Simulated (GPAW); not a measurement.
## Sn chain with one Pt atom in line: current against bias, fitted and tested on a withheld row

System: Sn chain with one Pt atom in line, 12 Sn and 1 Pt in the cell. Cell as run: a = 9.000, b = 9.000, c = 35.342 Å, angles 90.0, 90.0, 90.0°, 13 atoms. From the study “Ballistic transport through a Sn chain with one Pt atom in line, from relaxation to T(E)”.

Method: GPAW LCAO, PAW setups; relaxation of the junction within the symmetry of its start, lead ends held; GPAW LCAO, PAW setups; Landauer transmission from Green's functions with principal layers (ASE), zero bias (GPAW 26.7.0). Settings shared by all rows: DZP basis, PBE, grid spacing 0.2 Å, smearing width 0.1 eV, energies (-2, 2, 0.025) eV, broadening 0.0001 eV, 1×1×2 SCF mesh, 14 k-points along the leads, period 8.25 Å, temperature 300 K. The leads kept an estimated spacing and the cell its length, so the junction may be under some tension or compression. The geometry comes from the orbital basis, which tends to overbind, and kept the symmetry of the start, so a structure of lower symmetry may lie lower. The run had no spin polarisation, so a magnetic state, which chains and small molecules with open shells often have, wasn't tested. Spin-orbit coupling is left out, which matters for the heavy atoms here. The currents use the zero-bias T(E) throughout, which holds only while the bias is small against the distance to the nearest feature.

Current through one cell, from the zero-bias transmission. not self-consistent under bias; the bias window is split evenly.

Results; the value marked ? is withheld:

| bias (V) | current (μA) |
| --- | --- |
| 0.1 | 17.4 |
| 0.2 | 34.8 |
| 0.5 | 85.3 |
| 1 | ? |
| 1.5 | 216.8 |
| 2 | 273.5 |

Q: Choose a law, fit it, and give the withheld current (bias = 1 V).

**Law.** With a transmission fixed at zero bias and a window split evenly, the current is odd in the bias: the first term is the conductance and the next ones follow the change of the transmission across the window. In symbols, I = c1 V + c3 V³ + c5 V⁵, with current in μA.

**Fit.** Least squares on 5 rows gives c1 = 175.032, c3 = -18.676 and c5 = 2.2763.

```
bias (V)  computed     fit  computed − fit
     0.1      17.4   17.48           -0.08
     0.2      34.8   34.86           -0.06
     0.5      85.3   85.25            0.05
     1.5     216.8  216.80            0.00
       2     273.5  273.50            0.00
```

In this fit the linear term is a conductance of 2.26 G₀ (G₀ = 77.48 μS).

**Prediction.** At bias = 1 V the law predicts 158.63 μA. The computed value is 159.9 μA, 1.27 above the prediction (0.8 % of it). The row lies between fitted rows, so this is an interpolation. The miss is 25 times the rms residual of the fit, 0.05.

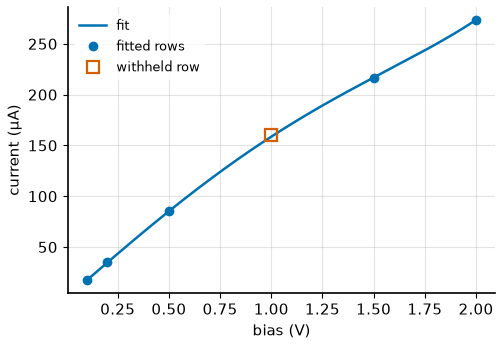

The rows, the fitted law and the withheld row.

The run (GPAW, transmission, PBE, LCAO, Sn12Pt, 13 atoms, k-mesh 1×1×2, basis dzp, transverse mesh 1×1) took 76 s on 1 thread of Arm Neoverse V1, shared host.

[Logs are printed without paths, hosts, clocks, repeated set-up lines and the standing remarks that a program may print on its own settings, such as how far it seeks lower states.]

[Hosts, paths, dates, database ids (printed as entryN), source tags and the programs' standing remarks are cut or masked in the printed files.]
